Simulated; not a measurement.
# Rh(111) / 1 layer Pt(111) / Rh(111): resistance against film thickness

Wanted: interface resistance and thickness dependence for Rh(111) / 1 layer Pt(111) / Rh(111).

Main program and level: unnamed code; plane-wave DFT, PBE, PAW files; ballistic transport by layer matching (Landauer), zero bias; PAW set soft_1.

## 1. The structure

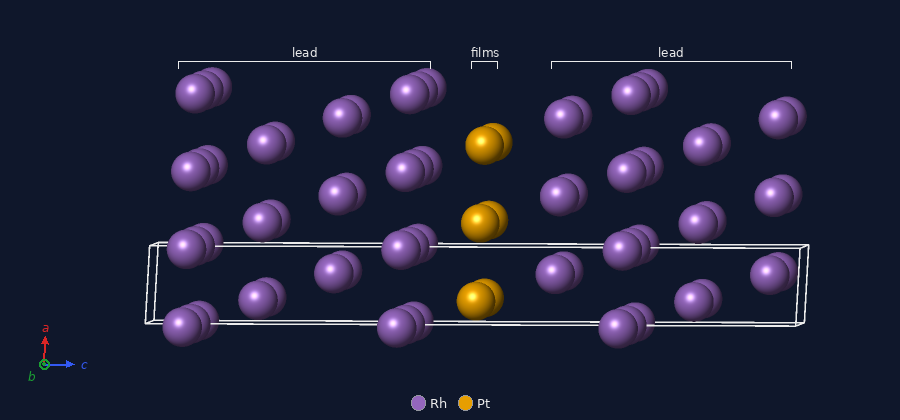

The starting structure, seen from the side, with the c axis across the page (rhodium purple, platinum orange). 3×2×1 cells are drawn. Some periodic images of atoms are drawn too.

The cell holds 9 atoms: 8 Rh and 1 Pt. Its edges and angles: a = 2.689 Å, b = 2.689 Å, c = 19.974 Å, α = 90.0°, β = 90.0°, γ = 120.0°. It derives from Rh and Pt. Regions: lead, 8 atoms (8 Rh); films, 1 atom (1 Pt). The structure is stacked along c, and the current runs across the ab planes.

As a file:

```cif
data_structure
_symmetry_space_group_name_H-M 'P 1'
_symmetry_Int_Tables_number 1
_cell_length_a 2.6892
_cell_length_b 2.6892
_cell_length_c 19.9736
_cell_angle_alpha 90.000
_cell_angle_beta 90.000
_cell_angle_gamma 120.000
_cell_volume 125.09
loop_
_atom_site_label
_atom_site_type_symbol
_atom_site_fract_x
_atom_site_fract_y
_atom_site_fract_z
_atom_site_occupancy
Rh1 Rh 0.00000 0.00000 0.05497 1
Rh2 Rh 0.33333 0.66667 0.16490 1
Rh3 Rh 0.66667 0.33333 0.27483 1
Rh4 Rh 0.00000 0.00000 0.38476 1
Pt5 Pt 0.33333 0.66667 0.50000 1
Rh6 Rh 0.66667 0.33333 0.61524 1
Rh7 Rh 0.00000 0.00000 0.72517 1
Rh8 Rh 0.33333 0.66667 0.83510 1
Rh9 Rh 0.66667 0.33333 0.94503 1
```

## 2. With 1 layer

The film is laid into the lead at the lead's in-plane lattice, and the cell closes on the lead's own image. The mesh across the current, 32×32, is finer than the density's, because channels open and close sharply across the zone. Energies from -1 to 1 eV in steps of 0.036 eV cover the slope of the Fermi function at 300 K, so the program can form a conductance.

The input, input.yaml:

```yaml
crystal:
  lattice:
    - [2.6891977995, 0.0, 0.0]
    - [-1.3445988998, 2.3289136102, 0.0]
    - [0.0, 0.0, 19.9735653556]
  atoms:
    - { symbol: Rh, position: [0.0, 0.0, 0.0549656701] }
    - { symbol: Rh, position: [0.3333333333, 0.6666666667, 0.1648970103] }
    - { symbol: Rh, position: [0.6666666667, 0.3333333333, 0.2748283506] }
    - { symbol: Rh, position: [0.0, 0.0, 0.3847596908] }
    - { symbol: Pt, position: [0.3333333333, 0.6666666667, 0.5] }
    - { symbol: Rh, position: [0.6666666667, 0.3333333333, 0.6152403092] }
    - { symbol: Rh, position: [0.0, 0.0, 0.7251716494] }
    - { symbol: Rh, position: [0.3333333333, 0.6666666667, 0.8351029897] }
    - { symbol: Rh, position: [0.6666666667, 0.3333333333, 0.9450343299] }
kpoints:
  mp_grid: { grid: [16, 16, 2] }
hamiltonian:
  xc: pbe
  pseudopotentials: { kind: paw, paw: { folder: soft_1 } }
scf:
  occupations: { method: fermi_dirac, width: 0.1 }
output:
  transmission: { leads: [[0, 1]], kmesh: [32, 32], e_range: [-1.0, 1.0], de: 0.036 }
  write_potential: true
  write_density: true
  volumetric_format: npy
  elf: true
```

Command:

```bash
$ dft run input.yaml --threads 4 --pin off --max-ram 8192MiB --backend cpu --events-out ev --progress --plain --runs-dir out
```

Numbers of over 12 decimals in the logs are rounded to 6 here.

Output:

```text
Engine: dft, aarch64-unknown-linux-gnu
Pseudopotentials: kind: paw
Pseudopotential: Rh, paw, valence charge 17, recommended cutoff 420 eV (normal), soft_1/Rh.paw
Pseudopotential: Pt, paw, valence charge 18, recommended cutoff 420 eV (normal), soft_1/Pt.paw
Functional definition: PBE
  parameter kappa = 0.804
  parameter beta = 0.066725
  exchange = pbe_x(kappa = kappa, mu = beta*pi^2/3)
  correlation = pbe_c(beta = beta)
Crystal: 9 atoms, lattice volume = 125.093 Å³
Basis set: ecut = 420 eV, 2485 PW (Γ)
Bands: 93, of which v1, the nominal top of the filled ones, is band 77 counted from 1 (76 counted from 0)
Symmetry: 12 space group operations
Space group: P-3m1 (ITA 164), of the structure as read, at distance tolerance 5.0e-5 Å
k-points: 60 of 512
Non-local potential: Rh, projectors of the file, l = 0: 3, l = 1: 2, l = 2: 2, l = 3: 1
Non-local potential: Pt, projectors of the file, l = 0: 3, l = 1: 2, l = 2: 2, l = 3: 1
PAW form: soft (Blöchl's): semilocal exchange-correlation on the pseudo side does not see the compensation charge
PAW one-centre angular grid: Rh, 590 points (default); XC on 64 Gauss nodes
PAW one-centre angular grid: Pt, 590 points (default); XC on 64 Gauss nodes
Initial density: superposition of atomic densities (chi_scale 0.1, normalization cell)
Initial wavefunctions: pseudopotential atomic-orbital guess
Functional: x = pbe(κ = 0.804, μ = 0.219515), c = pbe(β = 0.066725)
SCF iter   1: F=—  HF=-63753.068071 eV  |F-HF|=—  |Δ(HF+E_count)|=         —  Δρ=1.14e-1  dr2=6.84e1  ethr=3.10e-3  ⟨swp⟩=4.8  Hψ=16500  notcnv=0  defer=50
preconditioner: auto → Kerker (q_TF=auto, 2.824 Å⁻¹)  [metal: Δε(μ)=0.004 eV  Ē_g=6.962 eV  σ=0.100 eV  W_gap=0.01  n_scr=46 (ndim 8)  ℏωp=30.1 eV  f_vac=0.000  D(μ)=11.33/eV (n_scr^D=138)]
SCF iter   2: F=—  HF=-63749.450629 eV  |F-HF|=—  |Δ(HF+E_count)|=    3.62e0  Δρ=5.73e-2  dr2=2.73e1  ethr=3.10e-3  ⟨swp⟩=2.0  Hψ=9513  notcnv=0  defer=140
SCF iter   3: F=—  HF=-63748.387880 eV  |F-HF|=—  |Δ(HF+E_count)|=    1.06e0  Δρ=9.16e-3  dr2=1.19e0  ethr=3.10e-3  ⟨swp⟩=2.1  Hψ=8579  notcnv=0  defer=140
SCF iter   4: F=—  HF=-63748.356201 eV  |F-HF|=—  |Δ(HF+E_count)|=   3.17e-2  Δρ=2.80e-3  dr2=3.51e-1  ethr=7.72e-4  ⟨swp⟩=1.4  Hψ=6450  notcnv=0  defer=139
SCF iter   5: F=—  HF=-63748.350499 eV  |F-HF|=—  |Δ(HF+E_count)|=   5.70e-3  Δρ=1.35e-3  dr2=1.06e-2  ethr=2.28e-4  ⟨swp⟩=1.0  Hψ=5430  notcnv=0  defer=139
SCF iter   6: F=—  HF=-63748.350125 eV  |F-HF|=—  |Δ(HF+E_count)|=   3.74e-4  Δρ=2.98e-4  dr2=9.42e-4  ethr=6.88e-6  ⟨swp⟩=1.5  Hψ=5459  notcnv=0  defer=139
SCF iter   7: F=—  HF=-63748.350132 eV  |F-HF|=—  |Δ(HF+E_count)|=   6.95e-6  Δρ=9.47e-5  dr2=1.00e-5  ethr=6.12e-7  ⟨swp⟩=1.0  Hψ=5430  notcnv=0  defer=139
SCF iter   8: F=—  HF=-63748.350116 eV  |F-HF|=—  |Δ(HF+E_count)|=   1.63e-5  Δρ=2.62e-5  dr2=6.26e-6  ethr=6.51e-9  ⟨swp⟩=2.0  Hψ=7800  notcnv=0  defer=139
SCF iter   9: F=-63748.350116 eV  HF=-63748.350116 eV  |F-HF|=2.18e-8  |Δ(HF+E_count)|=   1.96e-8  Δρ=6.58e-6  dr2=4.70e-8  ethr=6.49e-11  ⟨swp⟩=6.9  Hψ=13766  notcnv=0
SCF 1 converged in 9 iterations: F = -63748.350116 eV  dr2 = 4.70e-8
  greatest PAW one-centre occupation: 1.000 electrons in one spin orbital (limit 2), on the Pt atom at site 4 (counted from 0), in its partial waves of l = 0
transmission: 368 of 3672 steps passed
transmission: 736 of 3672 steps passed
[...]
transmission: 3672 of 3672 steps passed
SCF converged after 9 iterations
Free energy (F): -63748.350116 eV
Harris-Foulkes:  -63748.350116 eV  (|F-HF|=2.18e-8)
Internal energy: -63747.936801 eV  (E = F + TS)
E sigma→0 (E₀):  -63748.143458 eV
Entropy (-TS):   -0.413315 eV (-45.924 meV/atom)
Fermi energy:    22.544107 eV
--- Per-component energies (eV) ---
  E_band       = -807.096258
  E_kinetic    = 4897.860162
  E_local      = -13212.546118  (includes V_loc(G=0)·N_el)
  E_nonlocal   = 2589.281071
  E_hartree    = 4923.815758
  E_xc         = -1848.468340
  E_vxc        = -2299.700161  (∫ρ·V_xc dr)
  E_paw        = -38310.672143  (= ΣΔE_a)
  E_vpaw       = -2629.640135  (= ΣTr[D̂ρ^β])
  E_aug_tail   = 0.001944  (compensation charges beyond the density's cutoff)
  E_ewald      = -22787.209135
  E_smearing   = -0.413315  (= −TS)
  E_closure    = 0.000000  (closes the sum)
  Σ components = -63748.350116   (vs F -63748.350116, Δ=0.00e0)
--- Band table (eV; the first three rows and the last of 60) ---
  k-point 0: bands = [... 73 lower, 21.4709, 21.5173, 21.5173, 21.5430, 21.5430, 21.6264, 21.6264, 22.1824, ... 12 higher]
  k-point 1: bands = [... 73 lower, 21.4756, 21.4827, 21.4827, 21.5291, 21.5291, 21.6071, 21.7863, 21.7863, ... 12 higher]
  k-point 2: bands = [... 73 lower, 21.3032, 21.4284, 21.4842, 21.5332, 21.5959, 21.6174, 21.7901, 21.8192, ... 12 higher]
  k-point 59: bands = [... 73 lower, 22.3823, 22.5577, 22.7175, 22.7544, 22.7778, 22.8863, 22.9018, 23.0840, ... 12 higher]
--- Transmission ---
  basis      : 55 plane waves across, 36 finite elements along
  points     : 102, standing for a mesh of 32 x 32
  filling    : by the input's occupations and mesh, since the crystals that have channels conduct as metals do. If one of these is a semiconductor, that mesh has misplaced its level
  energies   : 56 from -1.000000 to 0.980000 eV about the Fermi level, 0.036000 eV apart; the leads are filled to 0.000000 eV, and channels, transmission and decay are at 0.008000 eV
  crystal 0  : Rh1, at the sites [0, 1], period 2.1957 Å, over 17.57 Å; its Hamiltonian steps by up to 9.2 meV
    offset         : up to 0.0000 Å between an atom of the period and one for which it stands
    filled         : 12.6 meV under the level at which it is neutral
    channels       : 1.792969e0 a spin
    conductance    : 2.2237e15 S/m² at 300 K; may be off by some 0.0 % by where its bands' edges are placed, 3.0 % from the k-mesh, 0.3 % from the distance to neutral
    slowest decay  : 0.0838 /Å at (0.4062, 0.1562)
  junction   : crystal 0 to crystal 0, 0.70 to 18.48 Å
    transmission   : 1.351799e0 a spin
    conductance    : 1.6688e15 S/m² at 300 K (1.6961e15 on every other point, 1.6616e15 on every other energy)
    error estimate : 0.4 % from the energy spacing and 0.0 % from band edges of the leads and from resonances (wavevectors taken as independent; lower de), 2.3 % from the k-mesh, 2.7 % from the steps of its leads' Hamiltonians or their offsets (lay more layers), 0.2 % from the distance to neutral
    resistance     : 1.4955e-4 Ω µm² beyond half of each lead's own
```

It took 1.7 min on 4 threads of Arm Neoverse V1, shared host; peak memory 0.82 GiB.

The column dr2 measures how far the density is from self-consistency, as an energy; F and HF (Harris–Foulkes) agree once it is small.

This step gave:

| Quantity | Value |
| --- | --- |
| free energy | -63748.3501 eV |
| energy at zero smearing | -63748.1435 eV |
| Fermi energy | 22.54 eV |
| cell area | 6.263 Å² |
| step of the lead's potential | 9.2 meV |
| ballistic conductance of the lead | 2.22e15 S/m² |
| estimated errors of the lead's conductance | 0, 3, 0.3 % (band edges, k-mesh, distance from neutral) |
| lead conductance per cell | 1.797 G₀ |
| conductance of the junction | 1.67e15 S/m² |
| junction conductance per cell | 1.349 G₀ |
| estimated errors of the junction's conductance | 0.4, 0, 2.3, 2.7, 0.2 % (energy step, band edges, k-mesh, leads' steps, distance from neutral) |
| area resistance that the stack adds (contact term taken off, spin by spin) | 0.1496 fΩ m² |

Per spin. Table of transmission, zone mean by energy, zero at the Fermi level:

```csv
energy (eV),"transmission, zone mean"
-1.000,1.34
-0.784,1.32
-0.604,1.34
-0.388,1.31
-0.208,1.33
0.008,1.35
0.080,1.37
0.188,1.33
0.404,1.19
0.584,0.962
0.800,0.717
```

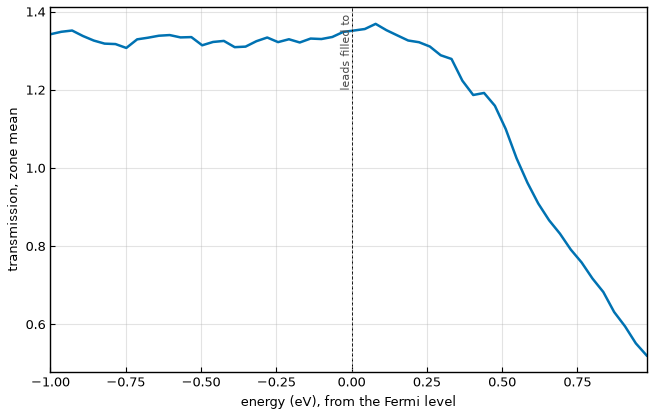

Transmission, zone mean, plotted against energy.

Per spin. Table of open channels, zone mean, lead by energy, zero at the Fermi level:

```csv
energy (eV),"open channels, zone mean, lead"
-1.000,1.80
-0.784,1.69
-0.604,1.73
-0.388,1.71
-0.208,1.68
0.008,1.79
0.188,1.87
0.404,1.96
0.584,1.62
0.800,1.02
```

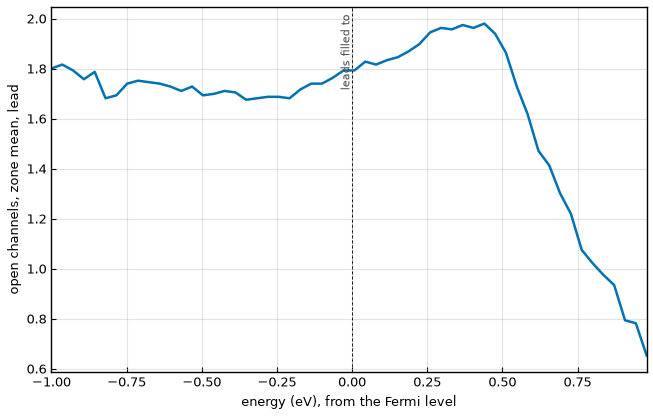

Open channels, zone mean, lead against energy.

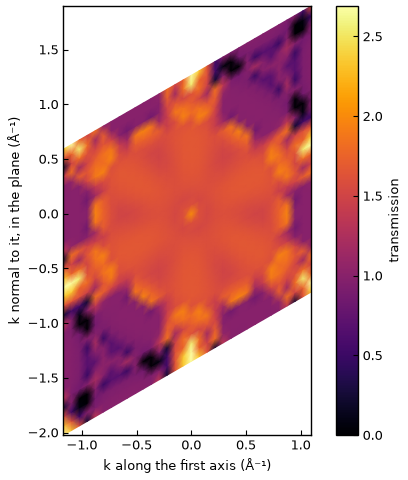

Transmission over k1 and k2. At 0.0080 eV from the Fermi level.

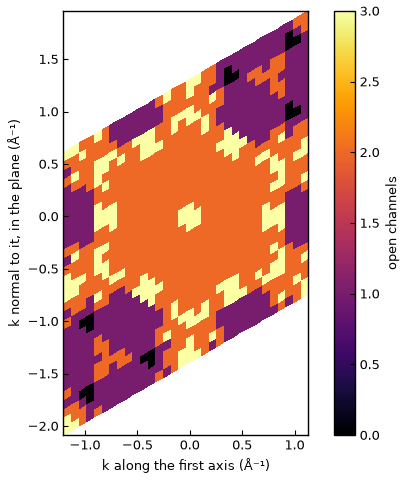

Open channels over k1 and k2. At 0.0080 eV from the Fermi level.

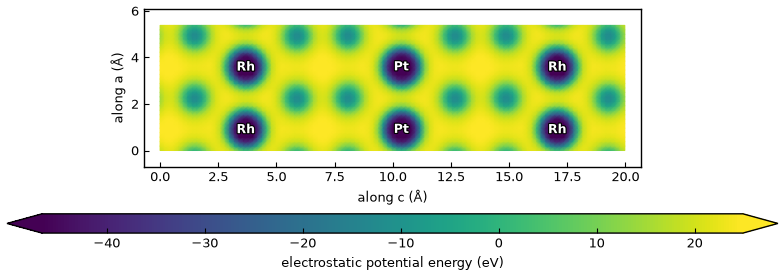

Electrostatic potential energy in the ca plane at fractional y = 0.667, with atoms of Rh and Pt within 0.2 Å of it. With pseudopotentials it is smooth inside the atoms' cores, unlike the true potential.

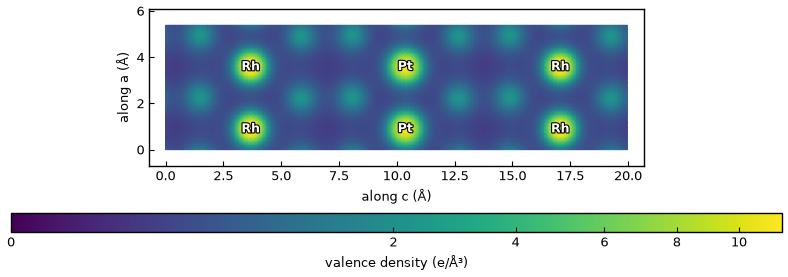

Valence density in the ca plane at fractional y = 0.667, with atoms of Rh and Pt within 0.2 Å of it. It is the smooth field of the valence electrons, not physical close to the nuclei. The colour scale is stretched toward low values.

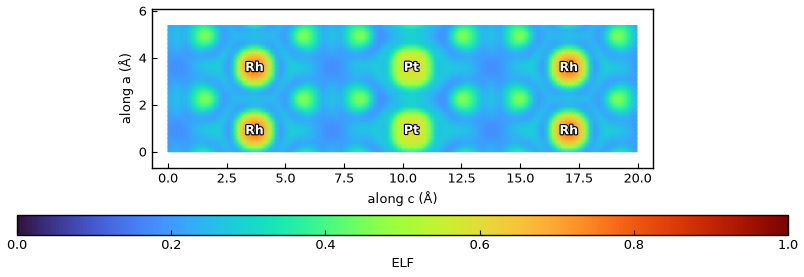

ELF in the ca plane at fractional y = 0.667, with atoms of Rh and Pt within 0.2 Å of it. It is the smooth field of the valence electrons, not physical close to the nuclei.

The lead's potential steps by 9.2 meV from period to period, small in itself. The program estimates the junction's conductance to 2.3 % from the k-mesh, 0.2 % from the leads' distance from neutral and 2.7 % from their steps.

By hand: 1/G − 1/G_lead = 1/1.669 − 1/2.224 = 0.150 fΩ m² with G in 10¹⁵ S/m².

## 3. With 3 layers, k-mesh 16×16×1, film layers 3

The stack now holds 3 film layers; the k-mesh follows the cell, and the energies span -0.27 to 0.27 eV.

System of this step: Rh(111) / 3 layers Pt(111) / Rh(111). The cell holds 12 atoms: 9 Rh and 3 Pt. Cell: a = 2.689 Å, b = 2.689 Å, c = 26.985 Å, α = 90.0°, β = 90.0°, γ = 120.0°. It derives from Rh and Pt. Regions: lead, 9 atoms (9 Rh); films, 3 atoms (3 Pt). The structure is stacked along c, and the current runs across the ab planes.

The input, input.yaml:

```yaml
crystal:
  lattice:
    - [2.6891977995, 0.0, 0.0]
    - [-1.3445988998, 2.3289136102, 0.0]
    - [0.0, 0.0, 26.9848839353]
  atoms:
    - { symbol: Rh, position: [0.0, 0.0, 0.0406842737] }
    - { symbol: Rh, position: [0.3333333333, 0.6666666667, 0.1220528212] }
    - { symbol: Rh, position: [0.6666666667, 0.3333333333, 0.2034213686] }
    - { symbol: Rh, position: [0.0, 0.0, 0.2847899161] }
    - { symbol: Pt, position: [0.3333333333, 0.6666666667, 0.3700880353] }
    - { symbol: Pt, position: [0.6666666667, 0.3333333333, 0.4593157263] }
    - { symbol: Pt, position: [0.0, 0.0, 0.5485434173] }
    - { symbol: Rh, position: [0.3333333333, 0.6666666667, 0.6338415365] }
    - { symbol: Rh, position: [0.6666666667, 0.3333333333, 0.7152100839] }
    - { symbol: Rh, position: [0.0, 0.0, 0.7965786314] }
    - { symbol: Rh, position: [0.3333333333, 0.6666666667, 0.8779471788] }
    - { symbol: Rh, position: [0.6666666667, 0.3333333333, 0.9593157263] }
kpoints:
  mp_grid: { grid: [16, 16, 1] }
hamiltonian:
  xc: pbe
  pseudopotentials: { kind: paw, paw: { folder: soft_1 } }
scf:
  occupations: { method: fermi_dirac, width: 0.1 }
output:
  transmission:
    leads: [[0, 1]]
    kmesh: [32, 32]
    e_range: [-0.27, 0.27]
    de: 0.036
  write_potential: true
  write_density: true
  volumetric_format: npy
```

Output:

```text
[...]
Crystal: 12 atoms, lattice volume = 169.004 Å³
Basis set: ecut = 420 eV, 3349 PW (Γ)
Bands: 125, of which v1, the nominal top of the filled ones, is band 104 counted from 1 (103 counted from 0)
Symmetry: 12 space group operations
[...]
k-points: 30 of 256
[...]
--- Transmission ---
  basis      : 55 plane waves across, 48 finite elements along
  points     : 102, standing for a mesh of 32 x 32
[...]
filled         : 9.5 meV under the level at which it is neutral
    channels       : 1.792969e0 a spin
[...]
slowest decay  : 0.0608 /Å at (0.4062, 0.1875)
  junction   : crystal 0 to crystal 0, -0.70 to 24.09 Å
    transmission   : 9.757196e-1 a spin
[...]
resistance     : 3.6450e-4 Ω µm² beyond half of each lead's own
[key lines of the parts left out:]
SCF converged after 10 iterations
Free energy (F): -95200.648008 eV
Fermi energy:    22.688988 eV
```

It took 64 s on 4 threads; peak memory 0.92 GiB.

This step gave:

```
free energy                                                                : -95200.6480 eV
energy at zero smearing                                                    : -95200.3647 eV
Fermi energy                                                               : 22.69 eV
step of the lead's potential                                               : 3.5 meV
ballistic conductance of the lead                                          : 2.23e15 S/m²
estimated errors of the lead's conductance                                 : 0, 3, 0.2 % (band edges, k-mesh, distance from neutral)
lead conductance per cell                                                  : 1.799 G₀
conductance of the junction                                                : 1.23e15 S/m²
junction conductance per cell                                              : 0.9932 G₀
estimated errors of the junction's conductance                             : 0.4, 1.1, 2.9, 1.6, 0.6 % (energy step, band edges, k-mesh, leads' steps, distance from neutral)
area resistance that the stack adds (contact term taken off, spin by spin) : 0.3645 fΩ m²
```

Per spin. The transmission, zone mean by energy, zero at the Fermi level:

```csv
energy (eV),"transmission, zone mean"
-0.270,1.06
-0.234,1.03
-0.198,1.04
-0.162,1.05
-0.126,1.05
-0.090,1.03
-0.054,1.02
-0.018,1.02
0.018,0.976
0.054,0.957
0.090,0.944
0.126,0.947
0.162,0.921
0.198,0.879
0.234,0.857
0.270,0.817
```

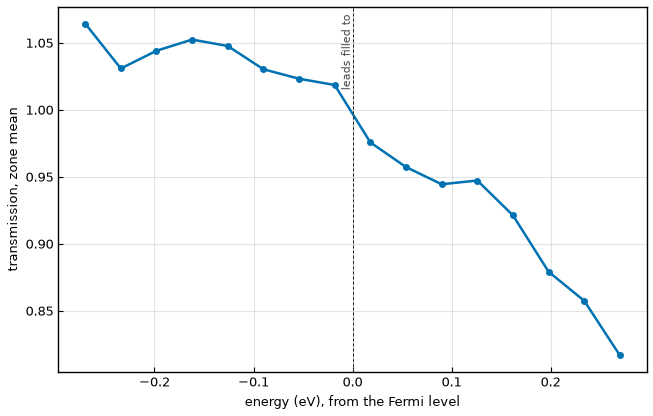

Transmission, zone mean, plotted against energy.

The conductance of the junction is 1.2e15 S/m², 26 % under the 1.7e15 S/m² of the last finished run.

(Part 1 of 2 ends here.)

[Logs are printed without paths, hosts, clocks, repeated set-up lines and the standing remarks that a program may print on its own settings, such as how far it seeks lower states.]

[Hosts, paths, dates, database ids (printed as entryN), source tags and the programs' standing remarks are cut or masked in the printed files.]
